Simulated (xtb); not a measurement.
Run report: C2H10BClSi2, frequency calculation (part 1 of 2)

C2H10BClSi2, SMILES [SiH3]CB(Cl)C[SiH3], computed with GFN1-xTB, GBSA solvent thf (xtb 6.7.1 later snapshot).

The geometry was optimised with GFN1-xTB/GBSA(thf).

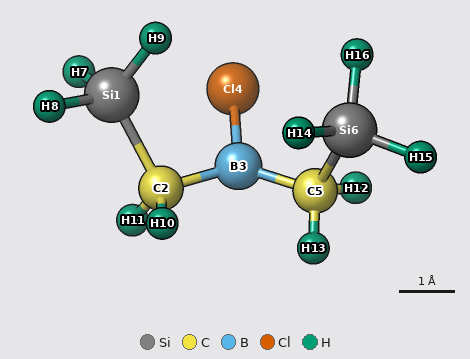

Figure 1. The input geometry (ball-and-stick view, seen at a tilt; atoms are numbered from 1 in the order of the input).

Results in brief

- outcome: converged
- electrons treated: 36
- total energy: −19.068761 hartree
- dispersion energy: −0.007687 hartree
- solvation energy: −0.007955 hartree
- basis functions: 62
- HOMO: −11.75 eV
- LUMO: −7.14 eV
- zero-point energy: 0.105047 hartree
- dipole moment: 3.60 D
- wavenumbers, lowest and highest: 21 and 3001 cm⁻¹
- hardware: 1 thread of Arm Neoverse N1, 90 GiB of memory available, shared host
- wall time: 2.5 s
- peak memory: 0.077 GiB

Input (geom.xyz)
```
16
start
Si     0.39613    -2.29730    -0.55038
C      1.15145    -0.56544    -0.91436
B     -0.09102     0.36315    -0.83595
Cl    -1.56635    -0.48335    -1.45074
C     -0.26673     1.72472    -0.11825
Si    -0.80872     1.49205     1.70246
H     -0.14069    -2.95676    -1.72230
H      1.51636    -3.14202    -0.12895
H     -0.52655    -2.30164     0.56816
H      1.99177    -0.22195    -0.30474
H      1.52574    -0.59380    -1.94666
H     -1.03179     2.33386    -0.61809
H      0.67028     2.29555    -0.14879
H      0.17910     0.71111     2.42958
H     -0.92567     2.79992     2.32385
H     -2.09623     0.81931     1.75948
```

Launched with:
```bash
xtb geom.xyz --dipole --gbsa thf --hess --gfn 1 --uhf 0 -P 1 > xtb.out
```

What the program printed
```
* xtb version 6.7.1
   ID    Z sym.   atoms
    1   14 Si     1, 6
    2    6 C      2, 5
    3    5 B      3
    4   17 Cl     4
    5    1 H      7-16

           -------------------------------------------------
          |                Calculation Setup                |
           -------------------------------------------------

          program call               : xtb geom.xyz --dipole --gbsa thf --hess --gfn 1 --uhf 0 -P 1
          coordinate file            : geom.xyz
          omp threads                :                     1

molecular fragmentation (1/2 indicates fragments):
1111111121111111
# atoms in fragment 1/2:    15     1
 fragment masses (1/2) :      135.53        1.01
CMA distance (Bohr)    :   4.387
constraining FC (au)   :  0.0500

           -------------------------------------------------
          |                 G F N 1 - x T B                 |
           -------------------------------------------------

      * Hamiltonian:
        H0-scaling (s, p, d)           1.850000    2.250000    2.000000
        zeta-weighting                 0.000000
      * Dispersion:
        s8                             2.400000
        a1                             0.630000
        a2                             5.000000
        s9                             0.000000
      * Repulsion:
        kExp                           1.500000
        rExp                           1.000000
      * Coulomb:
        alpha                          2.000000
        third order                    atomic
        anisotropic                    false
      * Halogen bond correction:
        rad-scale                      1.300000
        damping                        0.440000

      * Solvation model:               GBSA
        Solvent                        thf
        Parameter file                 internal GFN1-xTB/GBSA
        Dielectric constant                1.0000E+01
        Reference state                gsolv [1 M gas/solution]
        Free energy shift                  2.8487E-03 Eh       1.7876E+00 kcal/mol
        Temperature                        2.9815E+02 K
        Density                            8.8300E-01 kg/L
        Solvent mass                       7.2106E+01 g/mol
        Interaction kernel             Still
        Born radius scaling (c1)           1.6158E+00
        Born radii integrator          GBOBC
        Born offset                        0.0000E+00 a0       0.0000E+00 AA
        H-bond correction              true
        Ion screening                  false
        Surface tension                    1.0000E-05 Eh       1.5569E+01 dyn/cm
        Grid points                               230 per atom

          ...................................................
          :                      SETUP                      :
          :.................................................:
          :  # basis functions                  62          :
          :  # atomic orbitals                  59          :
          :  # shells                           35          :
          :  # electrons                        36          :
          :  # halogen bonds                     0          :
          :  max. iterations                   250          :
          :  Hamiltonian                  GFN1-xTB          :
          :  restarted?                      false          :
          :  GBSA solvation                   true          :
          :  PC potential                    false          :
          :  electronic temp.          300.0000000     K    :
          :  accuracy                    1.0000000          :
          :  -> integral cutoff          0.2500000E+02      :
          :  -> integral neglect         0.1000000E-07      :
          :  -> SCF convergence          0.1000000E-05 Eh   :
          :  -> wf. convergence          0.2000000E-04 e    :
          :  Broyden damping             0.4000000          :
          :  net charge                          0          :
          :  unpaired electrons                  0          :
          ...................................................

 iter      E             dE          RMSdq      gap      omega  full diag
   1    -19.1899859 -0.191900E+02  0.721E+00    5.30       0.0  T
   2    -19.2397253 -0.497394E-01  0.428E+00    4.90       1.0  T
   3    -19.2381546  0.157068E-02  0.861E-01    4.26       1.0  T
   4    -19.2436654 -0.551084E-02  0.417E-01    4.77       1.0  T
   5    -19.2451964 -0.153099E-02  0.559E-02    4.62       1.0  T
   6    -19.2452131 -0.166397E-04  0.691E-03    4.60       3.6  T
   7    -19.2452132 -0.157583E-06  0.187E-03    4.61      13.4  T
   8    -19.2452132 -0.203029E-07  0.774E-04    4.61      32.3  T
   9    -19.2452132 -0.998892E-09  0.511E-04    4.61      49.0  T
  10    -19.2452132 -0.231728E-08  0.690E-05    4.61     362.5  T
  11    -19.2452132 -0.436415E-10  0.164E-05    4.61    1521.6  T

   *** convergence criteria satisfied after 11 iterations ***

         #    Occupation            Energy/Eh            Energy/eV
      -------------------------------------------------------------
         1        2.0000           -0.9186417             -24.9975
       ...           ...                  ...                  ...
        12        2.0000           -0.4760766             -12.9547
        13        2.0000           -0.4739765             -12.8976
        14        2.0000           -0.4689812             -12.7616
        15        2.0000           -0.4630715             -12.6008
        16        2.0000           -0.4579619             -12.4618
        17        2.0000           -0.4515747             -12.2880
        18        2.0000           -0.4316227             -11.7451 (HOMO)
        19                         -0.2623240              -7.1382 (LUMO)
        20                         -0.2039425              -5.5496
        21                         -0.1874091              -5.0997
        22                         -0.1818676              -4.9489
        23                         -0.1682865              -4.5793
       ...                                ...                  ...
        59                          1.6044946              43.6605
      -------------------------------------------------------------
                  HL-Gap            0.1692987 Eh            4.6069 eV
             Fermi-level           -0.3469733 Eh           -9.4416 eV

 SCC (total)                   0 d,  0 h,  0 min,  0.029 sec
 SCC setup                      ...        0 min,  0.001 sec (  1.827%)
 Dispersion                     ...        0 min,  0.000 sec (  0.205%)
 classical contributions        ...        0 min,  0.000 sec (  0.072%)
 integral evaluation            ...        0 min,  0.006 sec ( 20.680%)
 iterations                     ...        0 min,  0.010 sec ( 32.616%)
 molecular gradient             ...        0 min,  0.013 sec ( 43.662%)
 printout                       ...        0 min,  0.000 sec (  0.874%)

         :::::::::::::::::::::::::::::::::::::::::::::::::::::
         ::                     SUMMARY                     ::
         :::::::::::::::::::::::::::::::::::::::::::::::::::::
         :: total energy             -19.068760947314 Eh    ::
         :: w/o Gsasa/hb/shift       -19.062056033464 Eh    ::
         :: gradient norm              0.000072057636 Eh/a0 ::
         :: HOMO-LUMO gap              4.606852222346 eV    ::
         ::.................................................::
         :: SCC energy               -19.245213235713 Eh    ::
         :: -> electrostatic           0.012496150409 Eh    ::
         :: -> Gsolv                  -0.007954585545 Eh    ::
         ::    -> Gelec               -0.001249671694 Eh    ::
         ::    -> Gsasa               -0.008827715496 Eh    ::
         ::    -> Ghb                 -0.000725907264 Eh    ::
         ::    -> Gshift               0.002848708909 Eh    ::
         :: repulsion energy           0.184139183483 Eh    ::
         :: dispersion energy         -0.007686895085 Eh    ::
         :: halogen bond corr.         0.000000000000 Eh    ::
         :: add. restraining           0.000000000000 Eh    ::
         :: total charge               0.000000000000 e     ::
         :::::::::::::::::::::::::::::::::::::::::::::::::::::

           -------------------------------------------------
          |                Numerical Hessian                |
           -------------------------------------------------
step length          :   0.00500
SCC accuracy         :   0.30000
Hessian scale factor :   1.00000
frozen atoms in %    :   0.00000    0
RMS gradient         :   0.00007
estimated CPU  time      0.04 min

writing file <hessian>, containing the non-mass-weighted Hessian matrix in atomic units (Eₕ/Bohr²).

 projected vibrational frequencies (cm⁻¹)
eigval :       -0.00    -0.00    -0.00     0.00     0.00     0.00
eigval :       20.71    42.31   102.65   117.32   128.78   258.88
eigval :      301.41   315.97   417.10   473.86   498.90   522.29
eigval :      580.41   604.68   652.81   673.05   691.07   712.79
eigval :      804.91   812.68   848.72   861.51   873.47   889.21
eigval :      914.66   962.64   994.90  1013.39  1073.63  1175.26
eigval :     1380.91  1387.45  2134.05  2194.33  2197.30  2205.27
eigval :     2211.53  2224.14  2934.25  2939.43  2960.83  3001.05
           -------------------------------------------------
          |                Property Printout                |
           -------------------------------------------------

    * Orbital Energies and Occupations

         #    Occupation            Energy/Eh            Energy/eV
      -------------------------------------------------------------
         1        2.0000           -0.9186419             -24.9975
       ...           ...                  ...                  ...
         6        2.0000           -0.5721576             -15.5692
         7        2.0000           -0.5363544             -14.5949
         8        2.0000           -0.5260088             -14.3134
         9        2.0000           -0.5028367             -13.6829
        10        2.0000           -0.4922173             -13.3939
        11        2.0000           -0.4860952             -13.2273
        12        2.0000           -0.4760766             -12.9547
        13        2.0000           -0.4739765             -12.8976
        14        2.0000           -0.4689812             -12.7616
        15        2.0000           -0.4630715             -12.6008
        16        2.0000           -0.4579619             -12.4618
        17        2.0000           -0.4515748             -12.2880
        18        2.0000           -0.4316227             -11.7451 (HOMO)
        19                         -0.2623237              -7.1382 (LUMO)
        20                         -0.2039424              -5.5496
        21                         -0.1874090              -5.0997
        22                         -0.1818675              -4.9489
        23                         -0.1682863              -4.5793
        24                         -0.1574952              -4.2857
        25                         -0.1444408              -3.9304
        26                         -0.1205167              -3.2794
        27                         -0.1064971              -2.8979
        28                         -0.1035246              -2.8170
        29                         -0.0921479              -2.5075
       ...                                ...                  ...
        59                          1.6044946              43.6605
      -------------------------------------------------------------
                  HL-Gap            0.1692990 Eh            4.6069 eV
             Fermi-level           -0.3469732 Eh           -9.4416 eV

  Mulliken/CM5 charges         n(s)   n(p)   n(d)
     1      0.22048 -0.08304   1.271  1.917  0.592
     2     -0.25989 -0.26093   1.050  3.210  0.000
     3      0.31148  0.07702   1.024  1.665  0.000
     4     -0.15905 -0.09265   1.930  5.247 -0.018
     5     -0.24247 -0.24187   1.053  3.189  0.000
     6      0.27020 -0.03196   1.306  1.898  0.527
     7     -0.07606  0.01322   1.076  0.000  0.000
     8     -0.08839 -0.00381   1.088  0.000  0.000
     9     -0.07983  0.00974   1.080  0.000  0.000
    10      0.06139  0.12197   0.939  0.000  0.000
    11      0.08197  0.14500   0.918  0.000  0.000
    12      0.07974  0.14267   0.920  0.000  0.000
    13      0.07820  0.14062   0.922  0.000  0.000
    14     -0.06728  0.02004   1.067  0.000  0.000
    15     -0.06338  0.02364   1.063  0.000  0.000
    16     -0.06711  0.02034   1.067  0.000  0.000

Wiberg/Mayer (AO) data.
largest (>0.10) Wiberg bond orders for each atom
```
